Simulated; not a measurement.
# Single-point calculation, with input and output: CdAg$_{2}$

The run: single-point calculation of CdAg$_{2}$ (slab, 3 atoms in the cell). Method and program: DFT, PBE, all-electron LAPW, scalar-relativistic, no spin polarisation.

It belongs to a series of runs on one base structure; here: Cd in place of Ag in the middle layer, LAPW. Figures and captions count atoms from 1; the log counts them from 0 in places.

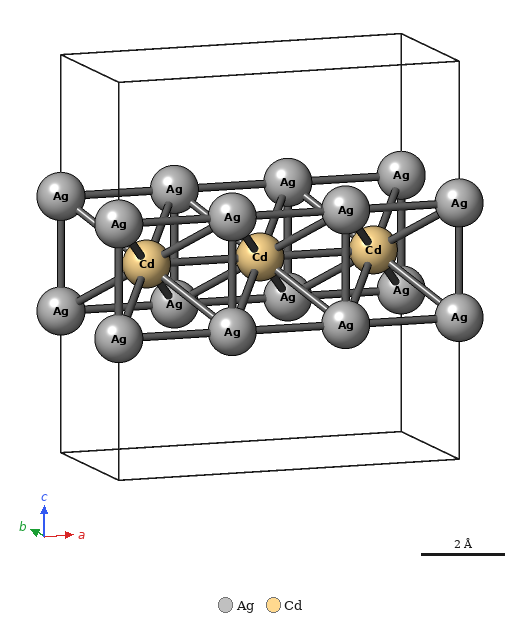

*The structure (ball-and-stick view of the 3 × 1 repeat of the cell, with the vacuum cut short, seen slightly off an axis).*

Near neighbours in the crystal (not all of them lie inside the picture): Ag has 3 Ag at 2.83 to 2.93 Å and 4 Cd at 2.91 Å; Cd has 8 Ag at 2.91 Å and 2 Cd at 2.93 Å.

Key numbers

- outcome: converged
- electrons in bands (core shells apart): 58
- free energy: −441546.9019 eV
- Fermi energy: 1.114 eV
- largest force (length of the vector): 0.269 eV/Å
- hardware: 1 thread of Intel Xeon (Granite Rapids), 64 GiB of memory available, shared host
- wall time: 85 s
- peak memory: 0.79 GiB

The input
```yaml
crystal:
  lattice:
    - [2.9333909037, 0.0, 0.0]
    - [0.0, 4.1484411997, 0.0]
    - [0.0, 0.0, 18.9334]
  atoms:
    - { symbol: Ag, position: [0.0, 0.0, 0.4252793935] }
    - { symbol: Cd, position: [0.5, 0.5, 0.5000000002] }
    - { symbol: Ag, position: [0.0, 0.0, 0.5747206063] }
kpoints:
  mp_grid: { grid: [14, 10, 1] }
scf:
  occupations: { method: fermi_dirac, width: 0.08 }
hamiltonian:
  xc: pbe
  pseudopotentials: { kind: all_electron, lapw: { basis_error: 0.001 } }
output:
  forces: true
  stress: true
  eigenvalues: true
efield:
  axis: 3
  amplitude: 0
  dipole_correction: true
```

Launch command:
```bash
dft run input.yaml --threads 1 --pin off --max-ram 3584MiB --backend cpu --events-out ev --progress --plain --runs-dir out
```

Output
```
LAPW: plane waves up to 8.135 Å⁻¹, error target 1.0e-3 eV per atom; small_component_spin mean_spin; Ag in spheres of 1.415 Å, 19 of its electrons in bands, Dirac shells []; Cd in spheres of 1.416 Å, 20 of its electrons in bands, Dirac shells [] (how accurate: hamiltonian.pseudopotentials.lapw.basis_error, Limitations)
Engine: dft, x86_64-unknown-linux-gnu
Pseudopotentials: kind: all_electron
Pseudopotential: Ag, LAPW, valence charge 19, lapw/all_electron/scalar/gaussian/Ag, Koelling and Harmon's equation, gaussian nucleus
Pseudopotential: Cd, LAPW, valence charge 20, lapw/all_electron/scalar/gaussian/Cd, Koelling and Harmon's equation, gaussian nucleus
Functional definition: PBE
  parameter kappa = 0.804
  parameter beta = 0.06672455060314922
  exchange = pbe_x(kappa = kappa, mu = beta*pi^2/3)
  correlation = pbe_c(beta = beta)
Crystal: 3 atoms, lattice volume = 230.401 Å³
Basis set: ecut = 252.14284341238852 eV, 2129 PW (Γ), exchange–correlation at level 2
Bands: 35, of which v1, the nominal top of the filled ones, is band 29 counted from 1 (28 counted from 0)
Symmetry: 4 space group operations
k-points: 48 of 140
Non-local potential: Ag, projectors of the file, none
Non-local potential: Cd, projectors of the file, none
Initial density: superposition of atomic densities (neutral atoms: chi_scale 0, normalization atom)
Initial wavefunctions: plane waves of lowest kinetic energy (no species holds an atomic orbital)
Functional: x = pbe(κ = 0.804, μ = 0.2195149727645171), c = pbe(β = 0.06672455060314922)
iter 1 solved again at ethr=5.40e-4 eV; its pass at ethr=1.00e-1 eV (dr2=3.13e-1 eV) is discarded
SCF iter   1: F=—  HF=-441547.249672 eV  |F-HF|=—  |Δ(HF+E_count)|=         —  Δρ=9.49e-3  dr2=3.20e-1  ethr=5.40e-4  p=-0.000 e·Å  D=-1.44e-14 V/Å  ΔV_dip=0.00 eV  dr2_dipole=3.19e-21  V_vac-E_F(+/−)=4.24/4.24 eV  ⟨swp⟩=3.1  Hψ=11061  notcnv=0
efield: sawtooth ramp at fractional position 0.9500 (placed from the atoms, in the widest stretch of the axis that holds none; the zero of the levels goes with the place), width 0.1000; the density the first Hamiltonian is built on has a dipole p = 0.000 e·Å; the dipole correction subtracts the counter field D = 6.66e-14 V/Å, which shifts the + side's vacuum level by -0.00 eV against the − side's; the planar-averaged density in the ramp window peaks in size at 5.3e-7 e/Å³
preconditioner: auto → LDOS  [metal: Δε(μ)=0.050 eV  Ē_g=9.109 eV  σ=0.080 eV  W_gap=0.15  n_scr=36 (ndim 8)  ℏωp=14.3 eV  f_vac=0.684  D(μ)=1.10/eV (n_scr^D=4)  β→1.0]
SCF iter   2: F=—  HF=-441547.504209 eV  |F-HF|=—  |Δ(HF+E_count)|=   2.55e-1  Δρ=5.80e-3  dr2=2.35e-1  ethr=5.40e-4  p=0.000 e·Å  D=4.52e-6 V/Å  ΔV_dip=-0.00 eV  dr2_dipole=1.56e-9  V_vac-E_F(+/−)=4.28/4.28 eV  ⟨swp⟩=3.0  Hψ=5925  notcnv=0
iter 3 solved again at ethr=1.45e-5 eV; its pass at ethr=4.04e-4 eV (dr2=8.41e-3 eV) is discarded
SCF iter   3: F=—  HF=-441546.904060 eV  |F-HF|=—  |Δ(HF+E_count)|=   6.00e-1  Δρ=1.57e-3  dr2=8.39e-3  ethr=1.45e-5  p=0.000 e·Å  D=5.87e-7 V/Å  ΔV_dip=-0.00 eV  dr2_dipole=3.96e-11  V_vac-E_F(+/−)=4.24/4.24 eV  ⟨swp⟩=2.0  Hψ=8839  notcnv=0
SCF iter   4: F=—  HF=-441546.901890 eV  |F-HF|=—  |Δ(HF+E_count)|=   2.17e-3  Δρ=4.33e-4  dr2=9.79e-4  ethr=1.45e-5  p=0.000 e·Å  D=2.68e-7 V/Å  ΔV_dip=-0.00 eV  dr2_dipole=5.29e-12  V_vac-E_F(+/−)=4.21/4.21 eV  ⟨swp⟩=3.0  Hψ=5185  notcnv=0
SCF iter   5: F=—  HF=-441546.901926 eV  |F-HF|=—  |Δ(HF+E_count)|=   3.61e-5  Δρ=1.73e-4  dr2=1.67e-4  ethr=1.69e-6  p=-0.000 e·Å  D=-1.79e-7 V/Å  ΔV_dip=0.00 eV  dr2_dipole=4.78e-13  V_vac-E_F(+/−)=4.18/4.18 eV  ⟨swp⟩=3.0  Hψ=5160  notcnv=0
SCF iter   6: F=—  HF=-441546.901899 eV  |F-HF|=—  |Δ(HF+E_count)|=   2.71e-5  Δρ=4.17e-5  dr2=5.20e-6  ethr=2.88e-7  p=-0.000 e·Å  D=-2.89e-9 V/Å  ΔV_dip=0.00 eV  dr2_dipole=6.67e-15  V_vac-E_F(+/−)=4.18/4.18 eV  ⟨swp⟩=3.0  Hψ=4809  notcnv=0
SCF iter   7: F=—  HF=-441546.901906 eV  |F-HF|=—  |Δ(HF+E_count)|=   6.73e-6  Δρ=1.20e-5  dr2=3.89e-7  ethr=8.97e-9  p=-0.000 e·Å  D=-3.18e-8 V/Å  ΔV_dip=0.00 eV  dr2_dipole=1.69e-15  V_vac-E_F(+/−)=4.18/4.18 eV  ⟨swp⟩=3.0  Hψ=5014  notcnv=0
SCF iter   8: F=-441546.901906 eV  HF=-441546.901906 eV  |F-HF|=1.44e-7  |Δ(HF+E_count)|=   2.09e-7  Δρ=5.62e-6  dr2=5.82e-8  ethr=6.71e-10  p=0.000 e·Å  D=5.13e-9 V/Å  ΔV_dip=-0.00 eV  dr2_dipole=9.53e-16  V_vac-E_F(+/−)=4.18/4.18 eV  ⟨swp⟩=3.0  Hψ=5161  notcnv=0
SCF 1 converged in 8 iterations: F = -441546.901906 eV  dr2 = 5.82e-8
```

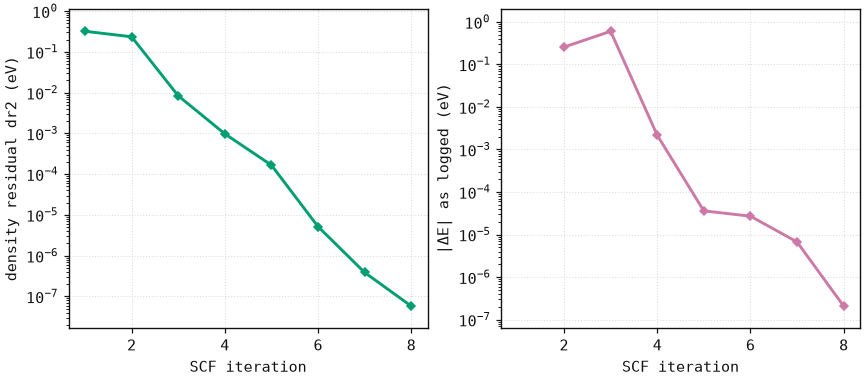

*Convergence of the self-consistent field: density residual dr2 and size of the energy change against the SCF iteration.*

The residual falls at every step.

```
SCF converged after 8 iterations
Free energy (F): -441546.901906 eV
Harris-Foulkes:  -441546.901906 eV  (|F-HF|=1.44e-7)
Internal energy: -441546.879448 eV  (E = F + TS)
E sigma→0 (E₀):  -441546.890677 eV
Entropy (-TS):   -0.022458 eV (-7.486 meV/atom)
Fermi energy:    1.113585 eV
Dipole field:    D = 0.000000 V/Å  (p = 0.000000 e·Å, saw-weighted, corrected)
Work function:   Φ+ = 4.1816 eV   Φ− = 4.1816 eV
Levels:          The Fermi level and band energies are counted from a zero that moves with the ramp; work functions are not
--- Per-component energies (eV) ---
  E_band       = -1741.360183
  E_kinetic    = 461971.602518
  E_xc         = -12341.709541
  E_efield     = 0.000000  (sawtooth field / dipole correction)
  E_electrostatic = -891176.772425  (all electrons and nuclei)
  E_smearing   = -0.022458  (= −TS)
  E_closure    = 0.000000  (closes the sum)
  E_atoms      = -441541.865701  (free atoms, spherical and without spin; not in F)
  Σ components = -441546.901906   (vs F -441546.901906, Δ=0.00e0)
  Basis errors (estimates in eV, not in F): energy 4.2e-4 per atom: plane waves 3.6e-4 (2.1e-4 summed), levels above the bands 6.6e-33, relativity 4.2e-8, radial functions 5.8e-5, core shells 8.6e-7; eigenvalues (radial functions only) 1.1e-6; not estimated: angular momenta, meshes, grids; target (lapw.basis_error) 1.0e-3; muffin-tin radii Ag 1.415 Å, Cd 1.416 Å
--- Forces (eV/Å), atoms counted from 1 ---
  atom   1  Ag     0.00000000    -0.00000000    -0.26932844
  atom   2  Cd     0.00000000     0.00000000     0.00000006
  atom   3  Ag     0.00000000     0.00000000     0.26932833
  max |Σ_I F_I| component: 4.07e-8 eV/Å
--- Stress (GPa, compression-positive) ---
        0.086763      -0.000000       0.000000
       -0.000000       0.112685       0.000000
        0.000000       0.000000       0.530486
  P = ⅓ Tr σ = 0.2433 GPa (2.433 kbar)
--- Band table (eV; the first three rows and the last of 48) ---
  k-point 0: bands = ["-101.7174", "-90.7510", "-90.7471", "-62.7652", "-62.7599", "-62.7523", "-54.2466", "-54.2455", "-54.2419", "-54.2088", "-54.2043", "-54.1898", "-8.4003", "-7.8356", "-7.7053", "-7.3961", "-7.2851", "-5.9710", "-4.1220", "-4.0835", "-3.7163", "-3.6099", "-3.4376", "-2.8455", "-2.7412", "-2.5993", "-2.5489", "-2.3585", "-0.9832", "1.7541", "3.4490", "4.5331", "5.1850", "6.3329", "6.3576"]
  k-point 1: bands = ["-101.7174", "-90.7510", "-90.7471", "-62.7653", "-62.7599", "-62.7523", "-54.2467", "-54.2455", "-54.2419", "-54.2088", "-54.2043", "-54.1898", "-8.3974", "-7.8125", "-7.7214", "-7.3970", "-7.2883", "-5.8977", "-4.1017", "-4.0927", "-3.7632", "-3.5657", "-3.3687", "-2.8398", "-2.7562", "-2.5945", "-2.5614", "-2.3591", "-0.9373", "1.8219", "2.6704", "4.5734", "5.2831", "6.1368", "6.5648"]
  k-point 2: bands = ["-101.7174", "-90.7510", "-90.7471", "-62.7653", "-62.7599", "-62.7523", "-54.2469", "-54.2454", "-54.2420", "-54.2088", "-54.2043", "-54.1898", "-8.3900", "-7.7618", "-7.7520", "-7.3995", "-7.2967", "-5.6850", "-4.1254", "-4.0569", "-3.8454", "-3.4685", "-3.1773", "-2.8235", "-2.7937", "-2.5952", "-2.5816", "-2.3611", "-0.7842", "1.1934", "2.1683", "4.3321", "5.3497", "5.5445", "6.8374"]
  k-point 47: bands = ["-101.7148", "-90.7464", "-90.7425", "-62.8036", "-62.7619", "-62.7488", "-54.2805", "-54.2754", "-54.2411", "-54.2391", "-54.2363", "-54.1841", "-8.2161", "-7.9580", "-7.6484", "-7.4554", "-7.1485", "-4.2144", "-4.0694", "-3.7862", "-3.7189", "-3.5125", "-3.1077", "-2.6936", "-2.6610", "-2.3838", "-1.9899", "1.3288", "1.6341", "3.3429", "3.7222", "4.9243", "5.5908", "6.4680", "6.9680"]
```

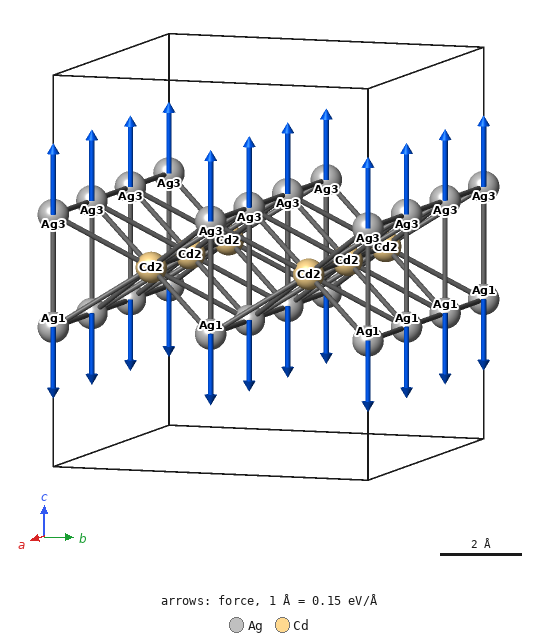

*Forces on the atoms as blue arrows (ball-and-stick view of the 3 × 2 repeat of the cell, with the vacuum cut short, seen slightly off an axis; atoms are numbered from 1 in the order of the input).*

The largest act on Ag1, Ag3 (0.27 eV/Å). The geometry is not a stationary point of this energy.
